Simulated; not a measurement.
Single-point calculation, with input and output: Ir

- system: Ir (2 atoms in the cell)
- method: DFT, PBE, all-electron PAW with datasets made for the crystal, scalar-relativistic

The structure was built on a prototype by a generator; it need not be a known phase. It belongs to a series of runs on one base structure; here: shortest bond scaled by 0.64, crystal datasets.

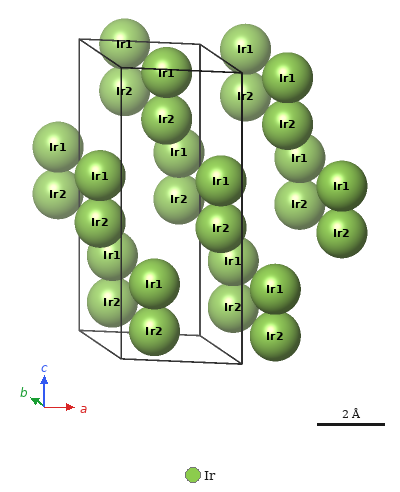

Figure 1. The structure as given in the input (spheres-only view of the cell 3 times as large as that of the calculation, set on its symmetry axes, repeated 2 × 2 × 1, seen slightly off an axis; atoms are numbered from 1 in the order of the input).

Input file
```yaml
crystal:
  lattice:
    - [0.0, 2.6272165707, 2.6272165707]
    - [2.6272165707, 0.0, 2.6272165707]
    - [2.6272165707, 2.6272165707, 0.0]
  atoms:
    - { symbol: Ir, position: [-0.26, -0.08, -0.08] }
    - { symbol: Ir, position: [0.26, 0.08, 0.08] }
kpoints:
  mp_grid: { grid: [10, 10, 10] }
scf:
  occupations: { method: fermi_dirac, width: 0.05 }
hamiltonian:
  xc: pbe
  pseudopotentials: { kind: all_electron, datasets: crystal }
output:
  forces: true
  stress: true
  eigenvalues: true
  efg: { contact_densities: true }
```

Machine: 1 thread of Arm Neoverse V1, 24 GiB of memory available, shared host.

Run as:
```bash
dft run input.yaml --threads 1 --pin off --max-ram 2048MiB --backend cpu --events-out ev --progress --plain --runs-dir out
```

What the program printed
```
hamiltonian.pseudopotentials.datasets: crystal makes datasets for this crystal and solves the spheres of its atoms anew in each pass: cutoff 1380.0 eV, the density's 5520.0 eV; recipe d3eee83dd500.33, for an error of 0.50 meV an atom under PBE, 1.0 meV for the cell; an energy difference from a run of another recipe may be off by several times the error for the cell, under r2SCAN by more, where some 0.1 meV an atom stays at smaller errors; Ir in spheres of 0.725 Å, 31 of its electrons in bands, 10 on its site; only band paths and densities of states list, in semicore columns, the levels of the semicore shells that are solved separately: 4d of Ir
Ir: output.efg is read without spin–orbit coupling, which moves field gradients at and beside such atoms by some per cent and up to a factor of two; PAW files take it under magnetization.noncollinear and magnetization.spin_orbit
Engine: dft, aarch64-unknown-linux-gnu
Pseudopotentials: kind: all_electron
Pseudopotential: Ir, paw, valence charge 41, recommended cutoff 1380 eV (normal), crystal/all_electron/pbe/scalar/gaussian/Ir, Koelling and Harmon's equation, gaussian nucleus
Functional definition: PBE
  parameter kappa = 0.804
  parameter beta = 0.06672455060314922
  exchange = pbe_x(kappa = kappa, mu = beta*pi^2/3)
  correlation = pbe_c(beta = beta)
Error: memory limit exceeded: the `scf loop` phase needs 4.08 GiB against the run's memory maximum of 2.00 GiB; largest carriers: site augmentations 3.10 GiB, unmodelled-tail allowance 0.28 GiB, wavefunctions 0.28 GiB, ion tables 0.27 GiB, plane-wave basis 0.03 GiB; this run sums exchange and correlation above basis.xc_grid: 1 (its plan line states the level, which a resume's fixed deck keeps): xc box scratch, where this phase holds it, is freed by typing basis.xc_grid: 1 where that is served, the dense box, on which forces and the stress change with where the atoms sit on the grid; above 1 it holds sets of fields, each of the dense FFT grid's size, one where xc_sum_sets_ram_shed is told, and more where that grid is small for the threads, which a lower --threads can ease, or where more sets divide its points along the first axis more evenly among the threads; basis.xc_grid: 2 can take less where it holds more than four sets; beside a kernel that the sum folds it holds no such fields, which stand under nonlocal-correlation fold; on files that bring a core charge a lower level frees more under converged xc re-evaluation or converged xc re-evaluation excess, where this phase holds it, and far more under ion tables or, behind the SCF, source scf tables, which hold that charge on the exchange–correlation grid, the cube of the level in points for each point of the dense grid (where the key is left out runs that use forces, runs that use the stress, dielectric runs by a finite field, finite-displacement phonons, runs of phonons.displacement_patterns under a GGA or a meta-GGA, phonons by method: dfpt, dielectric runs by the response, runs on support functions, runs on PAW files under a meta-GGA or a hybrid on one, runs at kind: all_electron or under a hybrid on a GGA, runs under a text's formulas of a gradient, and runs on PAW files that evaluate rPW86 or Becke's exchange or LYP's correlation can take a finer level, which can go by the root key accuracy; a number is taken as typed; a frozen pass over a finer state takes that state's level too); a lower level also moves a phonon response's frequencies, a U that a linear-response series measures and a field's Born charges, by the response (dielectric, § Limitations, in the input reference) or by a finite field; with basis.ecutrho_ratio left out a phonons.method: dfpt run under a GGA can take a denser grid at level 1, and more memory; under checkpoint.post_process_only, output.atomic_orbital_hamiltonian's pass stands at its saved state's level: that level is lowered only in the run that saves the state, and a lower --threads takes less chiefly on a dense grid that is small for the threads; wavefunction blocks cannot be spilled: a run that solves its atoms' spheres anew in each pass reads every wavefunction block at once
with nothing else changed it takes a maximum of at least 4.08 GiB, with nothing to spare, and 4.49 GiB leaves up to a tenth: --max-ram 4.49GiB where that set the maximum, else more of the term that did, and with no share typed, where 4.49 GiB is over 0.88 of the host's memory or its container's limit, a share of 0.88 or more that holds the maximum too (--max-ram-frac F), where one does; The budget is ten elevenths of this run's memory maximum, which was set by `override`, `--max-ram`. Only more of that lifts it, as far as the next of its terms, where there is one: `probe`, the memory found free on the host or within its container's limit (plus what this process already holds); `hard-limit-fraction`, `--max-ram-frac`'s share of the host's memory or its container's limit, at most the whole. Or run on fewer --threads (every phase holds memory for each worker), or reduce the deck (k-points, bands, cutoff, basis.xc_grid; a resume cannot: its deck is fixed); --dry-run prints the memory plan (there is none under scf.eigensolver.kind: dense, nor of a phonons: deck that is refused for the q-mesh of its integrals; under relax.cell it leaves out what runs after the relaxation; the manual's page Python interface lists what else it leaves out, under The engine at run.memory_plan())
```

Outcome

| quantity | value |
| --- | --- |
| outcome | refused by the program |
| space group (tolerance 0.01 Å) | R-3m (166) |

Diagnosis

The program refused the input: “memory limit exceeded: the `scf loop` phase needs 4.08 GiB against the run's memory maximum of 2.00 GiB; largest carriers: site augmentations 3.10 GiB, unmodelled-tail allowance 0.28 GiB, wavefunctions 0.28 GiB, ion tables 0.27 GiB, plane-wave basis 0.03 GiB …”

The run behind this (2 atoms in its input) lasted 1.3 s of wall time on one thread of Arm Neoverse V1. The machine was shared, so the time is rough. The program was a development build.
